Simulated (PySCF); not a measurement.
# C3H9GeNSi: runs on many settings, part 2 of 2

PySCF 2.14.0. Atoms count from 0.

**5. Spin-spin couplings: OPBE/3-21G**

The job: settings as JSON, then the geometry in Å.

```
{"job": {"kind": "j", "xc": "OPBE", "basis": "3-21G", "scf": {"guess": "atom"}}, "charge": 0, "multiplicity": 1}
C      3.733402    -0.160529    -0.080977
C      2.338579    -0.063065    -0.451901
C      1.175222     0.016140    -0.754994
Si    -0.597354     0.146204    -1.251512
N     -1.490079    -0.012817     0.233342
Ge    -3.282137     0.124873     0.414201
H      3.900120     0.328457     0.878857
H      4.353129     0.322687    -0.836226
H      4.026317    -1.207418    -0.000013
H     -0.919865     1.465455    -1.805452
H     -0.908503    -0.920469    -2.220781
H     -1.026457    -0.556011     0.944845
H     -3.585796     0.079260     1.879189
H     -4.023077    -0.982612    -0.288114
H     -3.697915     1.427835    -0.188030
```

With the program's defaults for keys left out, this is: OPBE/3-21G indirect spin-spin coupling, non-relativistic, gas phase.

Standard output:

```text
final grid: 117928 points
cycle   1  E = -2528.5394348815  dE =  1.248e+00  |g| = 1.167e+00  |ddm| = 4.134e+00
cycle   2  E = -2527.7261104962  dE =  8.133e-01  |g| = 1.982e+00  |ddm| = 4.015e+00
cycle   3  E = -2528.8016380523  dE = -1.076e+00  |g| = 4.660e-01  |ddm| = 3.443e+00
cycle   4  E = -2528.8507427899  dE = -4.910e-02  |g| = 2.282e-01  |ddm| = 7.525e-01
cycle   5  E = -2528.8562523844  dE = -5.510e-03  |g| = 1.832e-01  |ddm| = 3.786e-01
cycle   6  E = -2528.8648900482  dE = -8.638e-03  |g| = 1.451e-02  |ddm| = 1.717e-01
cycle   7  E = -2528.8649707846  dE = -8.074e-05  |g| = 2.084e-03  |ddm| = 2.774e-02
cycle   8  E = -2528.8649721614  dE = -1.377e-06  |g| = 5.928e-04  |ddm| = 3.820e-03
cycle   9  E = -2528.8649722679  dE = -1.065e-07  |g| = 1.725e-04  |ddm| = 9.415e-04
cycle  10  E = -2528.8649722760  dE = -8.142e-09  |g| = 3.367e-05  |ddm| = 2.497e-04
cycle  11  E = -2528.8649722764  dE = -3.406e-10  |g| = 5.670e-06  |ddm| = 5.670e-05
converged SCF energy = -2528.8649722764

Indirect spin-spin couplings (Hz)
  i      j    bonds     total        FC       PSO       DSO        SD
  0 C    1 C    1     41.788    42.723    -1.130     0.195         -
  0 C    2 C    2      1.011     1.361    -0.221    -0.129         -
  0 C    3 Si   3     -1.439    -1.327    -0.087     0.032    -0.057
  0 C    4 N    4      0.255     0.251     0.002     0.003    -0.000
  0 C    6 H    1     99.313    97.511     1.152     0.650         -
  0 C    7 H    1     99.723    97.926     1.149     0.648         -
  0 C    8 H    1     99.316    97.512     1.155     0.649         -
  0 C    9 H    4     -0.758    -0.637     0.036    -0.157         -
  0 C   10 H    4     -0.590    -0.473     0.037    -0.154         -
  1 C    2 C    1    108.179   105.329     2.695     0.155         -
  1 C    3 Si   2     -7.518    -6.640    -0.534     0.053    -0.397
  1 C    4 N    3     -0.953    -1.046     0.081     0.003     0.008
  1 C    6 H    2    -10.078    -9.926     0.004    -0.155         -
  1 C    7 H    2     -9.949    -9.806     0.012    -0.155         -
  1 C    8 H    2    -10.026    -9.873     0.003    -0.156         -
  1 C    9 H    3      2.431     2.524     0.153    -0.247         -
  1 C   10 H    3      2.541     2.612     0.166    -0.237         -
  2 C    3 Si   1    -55.931   -56.882     1.436    -0.123    -0.362
  2 C    4 N    2     -1.071    -1.047    -0.003    -0.026     0.004
  2 C    6 H    3      4.657     4.757     0.270    -0.371         -
  2 C    7 H    3      4.841     4.951     0.266    -0.376         -
  2 C    8 H    3      4.761     4.865     0.268    -0.373         -
  2 C    9 H    2     -1.992    -1.873    -0.003    -0.116         -
  2 C   10 H    2      2.851     2.944    -0.017    -0.077         -
  2 C   11 H    3      2.181     1.839    -0.005     0.347         -
  2 C   12 H    4      0.584     0.774     0.047    -0.236         -
  2 C   13 H    4     -0.255    -0.063     0.049    -0.240         -
  2 C   14 H    4     -0.282    -0.131     0.044    -0.196         -
  3 Si   4 N    1      8.710    10.133    -1.699     0.068     0.207
  3 Si   6 H    4      1.441     1.425    -0.072     0.110    -0.022
  3 Si   7 H    4      1.492     1.474    -0.064     0.104    -0.022
  3 Si   8 H    4      1.661     1.648    -0.072     0.107    -0.022
  3 Si   9 H    1   -124.266  -124.871     1.331    -0.417    -0.308
  3 Si  10 H    1   -119.966  -120.581     1.326    -0.405    -0.306
  3 Si  11 H    2      2.380     1.587     0.640     0.140     0.012
  3 Si  12 H    3     -5.667    -6.049    -0.076     0.506    -0.049
  3 Si  13 H    3      0.481     0.327     0.009     0.134     0.010
  3 Si  14 H    3     -0.242    -0.328     0.034     0.028     0.024
  4 N    6 H    5     -0.719    -0.712    -0.000    -0.010     0.003
  4 N    7 H    5     -0.785    -0.802    -0.018     0.037    -0.001
  4 N    9 H    2     -4.012    -3.991    -0.011    -0.017     0.008
  4 N   10 H    2     -1.222    -1.214    -0.044     0.027     0.009
  4 N   11 H    1    -50.091   -47.096    -2.149    -0.732    -0.113
  4 N   12 H    2     -0.953    -1.190    -0.020     0.234     0.022
  4 N   13 H    2     -0.138    -0.374    -0.082     0.305     0.012
  4 N   14 H    2     -3.161    -3.358    -0.049     0.235     0.010
  6 H    7 H    2    -16.789   -15.392     1.308    -2.705         -
  6 H    8 H    2    -16.579   -15.186     1.307    -2.700         -
  6 H   10 H    5      0.796     1.367     0.220    -0.792         -
  6 H   11 H    6      0.178    -0.072    -0.092     0.341         -
  6 H   12 H    7     -0.176     0.008     0.034    -0.218         -
  6 H   13 H    7     -0.445     0.049     0.107    -0.601         -
  6 H   14 H    7     -0.358    -0.019     0.074    -0.414         -
  7 H    8 H    2    -16.737   -15.338     1.308    -2.707         -
  7 H    9 H    5      1.051     1.327     0.076    -0.352         -
  7 H   10 H    5     -0.267     0.107     0.128    -0.502         -
  7 H   11 H    6     -0.296    -0.084     0.175    -0.387         -
  7 H   12 H    7     -0.392     0.018     0.134    -0.544         -
  7 H   13 H    7     -0.473    -0.017     0.132    -0.589         -
  7 H   14 H    7     -0.333     0.005     0.109    -0.447         -
  8 H    9 H    5      1.278     1.855     0.216    -0.792         -
  8 H   10 H    5      1.106     1.368     0.074    -0.335         -
  8 H   12 H    7     -0.298    -0.000     0.083    -0.381         -
  8 H   13 H    7     -0.327     0.025     0.082    -0.434         -
  8 H   14 H    7     -0.435     0.033     0.128    -0.596         -
  9 H   10 H    2      6.158     7.648     0.147    -1.637         -
  9 H   11 H    3      3.492     5.333     0.592    -2.433         -
  9 H   12 H    4     -2.016    -0.062     0.238    -2.192         -
  9 H   13 H    4     -0.595     0.373     0.121    -1.089         -
  9 H   14 H    4      1.255    -0.068    -0.225     1.548         -
 10 H   11 H    3     -1.776    -0.933     0.329    -1.172         -
 10 H   12 H    4     -2.213    -0.221     0.261    -2.253         -
 10 H   13 H    4      1.057     0.439    -0.108     0.726         -
 10 H   14 H    4     -0.291     0.357     0.095    -0.743         -
 11 H   12 H    3      2.230     2.138    -0.089     0.181         -
 11 H   13 H    3     -2.899    -0.802     0.379    -2.476         -
 11 H   14 H    3      2.036     5.713     0.669    -4.346         -
 12 H   13 H    2      0.044     4.383     0.295    -4.634         -
 12 H   14 H    2     -6.274    -1.541     0.310    -5.043         -
 13 H   14 H    2      1.675     5.796     0.277    -4.398         -
```

It took 10 s on 1 thread of Arm Neoverse V2, shared host.

The basis is not made for couplings: without tight functions at the nuclei these values are rough.

Beyond four bonds or across contacts, the largest of 1 Hz or more: H8–H9 1.3 Hz, H8–H10 1.1 Hz, H7–H9 1.1 Hz.

A choice of the couplings up to four bonds, sorted by the number of bonds, with means over like pairs; isotopes 13C, 1H, 15N, 29Si:

| pair | bonds | J (Hz) | Fermi contact (Hz) | dihedral (°) |
| --- | --- | --- | --- | --- |
| Si3–H9 | 1 | -122.1 | -122.7 | – |
| C1–C2 | 1 | 108.2 | 105.3 | – |
| C0–H6 | 1 | 99.5 | 97.6 | – |
| C2–Si3 | 1 | -55.9 | -56.9 | – |
| N4–H11 | 1 | -50.1 | -47.1 | – |
| C0–C1 | 1 | 41.8 | 42.7 | – |
| Si3–N4 | 1 | 8.7 | 10.1 | – |
| H6–H7 | 2 | -16.7 | -15.3 | – |
| C1–H6 | 2 | -10.0 | -9.9 | – |
| C1–Si3 | 2 | -7.5 | -6.6 | – |
| H9–H10 | 2 | 6.2 | 7.6 | – |
| N4–H9 | 2 | -2.6 | -2.6 | – |
| Si3–H11 | 2 | 2.4 | 1.6 | – |
| H12–H13 | 2 | -1.5 | 2.9 | – |
| N4–H12 | 2 | -1.4 | -1.6 | – |
| C2–N4 | 2 | -1.1 | -1.0 | – |
| C2–H6 | 3 | 4.8 | 4.9 | – |
| C1–H9 | 3 | 2.5 | 2.6 | – |
| C2–H11 | 3 | 2.2 | 1.8 | -28 |
| Si3–H12 | 3 | -1.8 | -2.0 | – |
| C0–Si3 | 3 | -1.4 | -1.3 | – |
| Si3–H6 | 4 | 1.5 | 1.5 | – |

Means hide unlike values in this fixed geometry: H12–H13 from -6.3 to 1.7 Hz; Si3–H12 from -5.7 to 0.5 Hz. They hold only if the pairs exchange fast.

The spin-dipole term was solved for some atoms only; pairs without it lack that part.

The response was solved for the nuclei of C, H, N, Si alone, so couplings that need other nuclei can be missing.

Quadrupole couplings from the field gradients of the same density:

| atom | isotope | eQq/h (MHz) | η |
| --- | --- | --- | --- |
| Ge5 | 73Ge | -47.9 | 0.09 |
| N4 | 14N | -3.961 | 0.13 |

Shifts (OLYP/3-21G, unscaled) and these couplings together give the proton spectrum at 400 MHz below.

¹H NMR δ 5.46 (s, 2H), 4.84 (s, 3H), 2.10 (s, 3H), -2.13 (br s, 1H).

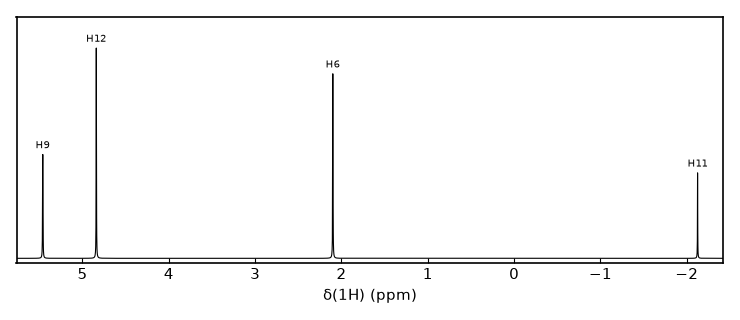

Simulated proton spectrum at 400 MHz, by exact diagonalisation of each spin system; lines 1.2 Hz wide, exchangeable protons uncoupled.

**6. Ultraviolet spectrum: revPBE/6-31G**

Same as in step 5 but for these lines:

```diff
@@ -1,2 +1,2 @@
-{"job": {"kind": "j", "xc": "OPBE", "basis": "3-21G", "scf": {"guess": "atom"}}, "charge": 0, "multiplicity": 1}
+{"job": {"kind": "uv", "xc": "revPBE", "basis": "6-31G", "nstates": 1, "ntriplets": 0, "tda": false, "scf": {"level_shift": 0.3}}, "charge": 0, "multiplicity": 1}
 C      3.733402    -0.160529    -0.080977
```

Method: TDDFT revPBE/6-31G, vertical, gas phase, core orbitals frozen in the response.

Standard output:

```text
final grid: 117928 points
cycle   1  E = -2540.1176703982  dE = -8.048e-02  |g| = 5.523e-01  |ddm| = 3.673e+00
cycle   2  E = -2540.1391434277  dE = -2.147e-02  |g| = 5.521e-01  |ddm| = 1.064e+00
cycle   3  E = -2540.1993234296  dE = -6.018e-02  |g| = 1.442e-01  |ddm| = 3.369e-01
cycle   4  E = -2540.2046065100  dE = -5.283e-03  |g| = 4.276e-02  |ddm| = 1.334e-01
cycle   5  E = -2540.2050585673  dE = -4.521e-04  |g| = 1.171e-02  |ddm| = 4.424e-02
cycle   6  E = -2540.2050937046  dE = -3.514e-05  |g| = 3.141e-03  |ddm| = 1.770e-02
cycle   7  E = -2540.2050964162  dE = -2.712e-06  |g| = 1.163e-03  |ddm| = 5.446e-03
cycle   8  E = -2540.2050968005  dE = -3.843e-07  |g| = 3.345e-04  |ddm| = 1.747e-03
cycle   9  E = -2540.2050968429  dE = -4.240e-08  |g| = 1.047e-04  |ddm| = 5.989e-04
cycle  10  E = -2540.2050968497  dE = -6.876e-09  |g| = 3.422e-05  |ddm| = 2.422e-04
cycle  11  E = -2540.2050968511  dE = -1.372e-09  |g| = 1.866e-05  |ddm| = 1.150e-04
cycle  12  E = -2540.2050968515  dE = -4.170e-10  |g| = 9.748e-06  |ddm| = 5.805e-05
level shift removed, Fock matrix diagonalised once more
converged SCF energy = -2540.2050968515

Static polarisability (au): isotropic 82.956, principal 60.606 67.593 120.670

Singlet excitations
state   eV       nm        f      main configurations
  1   4.8855    253.8   0.00384   H->L 0.99
```

It took 12 s on 1 thread of Arm Neoverse V2, shared host.

In short: HOMO -5.27 eV, LUMO -0.52 eV; lowest singlet 4.89 eV.

**7. What came out**

The summary covers parts 1 to 2.

```
                                                           quantity                                              value
                                ¹³C shifts against TMS (OLYP/3-21G)                                92.2, 67.7, 9.1 ppm
¹H shifts against TMS (OLYP/3-21G, means over atoms taken as alike)                        5.46, 4.84, 2.10, -2.13 ppm
                               ²⁹Si shifts against TMS (OLYP/3-21G)                                          -41.7 ppm
                                ¹⁵N shifts against NH3 (OLYP/3-21G)                                          -34.6 ppm
                                      shieldings of Ge (OLYP/3-21G)                                     Ge5 1932.7 ppm
                                      lowest singlet (revPBE/6-31G)                        4.90 eV (253 nm), f = 0.004
                           brightest single state of those computed                        state 4, 6.07 eV, f = 0.088
                                                     lowest triplet                                            4.58 eV
                         largest coupling of the table (OPBE/3-21G)  ¹J(Si,H) Si3–H9, -122.1 Hz (mean over like pairs)
                                      property runs in this session    5, of which 1 failed and 0 gave unsound results
```

What this shows: Single values in the summary come from the first sound run of each kind (OLYP/3-21G; revPBE/6-31G; OPBE/3-21G), which need not be the best level. At OLYP/3-21G: The largest span, 232 ppm, is at C1, where the paramagnetic term is -157 ppm. The lowest singlet, at 4.90 eV, is HOMO→LUMO 0.99 and is weak; of the 6 states computed, the strongest absorption comes from state 4 at 6.07 eV. The lowest triplet lies 0.32 eV below the lowest singlet. At revPBE/6-31G, states above −ε(HOMO) (5.27 eV) lie where TDDFT describes them poorly and they hang on the basis; the brightest is among them. The basis of OPBE/3-21G has no polarisation functions, so its couplings are far from converged. Of the pairs tabulated at OPBE/3-21G, Si3–H9 (mean over like pairs) couples most strongly (-122.1 Hz; Fermi contact -122.7 Hz). Couplings across rotatable bonds belong to this one conformer; where others are populated, the observed values are averages. Spin-orbit coupling is left out, which matters for shieldings and couplings at and beside the heavy atoms. Couplings from bases without tight functions are rough.
